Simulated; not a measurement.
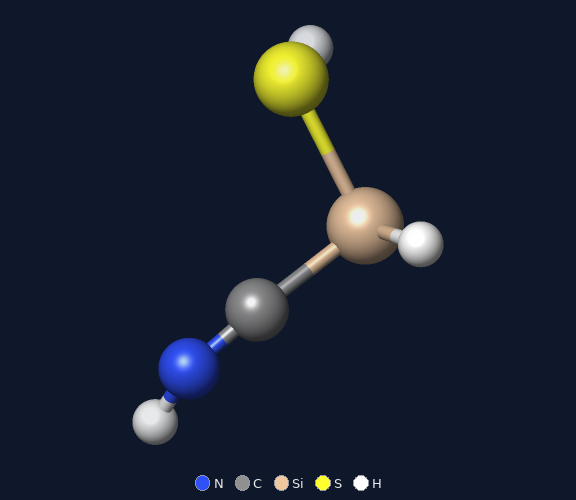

Computed geometry: PBE0-D4/def2-TZVP optimisation. No frequency run is at hand to confirm it as a minimum. Method: RKS PBE0-D4/def2-TZVPP.

Computed properties:

The species is CH3NSSi (`N=C=[SiH]S`).
- HOMO energy (Kohn–Sham orbital): −6.11 eV
- LUMO energy (Kohn–Sham orbital): −1.90 eV
- HOMO–LUMO gap: 4.21 eV
- dispersion correction: −14.1 kJ/mol

Time and hardware: the PBE0-D4/def2-TZVPP run behind this (7 atoms in its input) took 2.6 s of wall time on 2 threads of Arm Neoverse V1. The host was shared, and the program was a development build.
